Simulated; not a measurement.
# Layer-resolved density of states of 1T-GeF₂ monolayer

The density of states of 1T-GeF₂ monolayer, projected onto the atoms of each layer (PBE-D3(BJ), 24 × 24 k-points in the plane). Symbols along the top name the layers, the dashed line is the valence edge. The brightest or darkest 1 % of values share one colour.

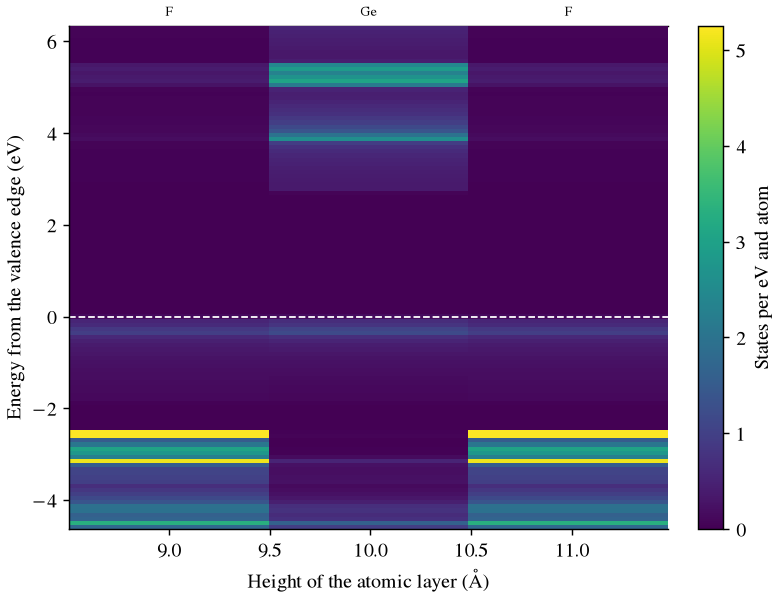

On this mesh of k-points the gap is 2.74 eV, and no layer has states in it. In the top 1 eV of the valence band the Ge layer at 10.0 Å has the most states per atom (0.55 per eV), in the lowest 1 eV of the conduction band the Ge layer at 10.0 Å (0.44). The sheet is a model: the run doesn't tell whether it can be made.

Unless a measurement is named, the values are calculated.

Cost of the run (SCF, bands and DOS, PBE-D3(BJ), GeF2, 3 atoms, k-mesh 24×24×1, cutoff 420 eV): 14 s of wall time on 2 threads of Arm Neoverse V2, shared host.
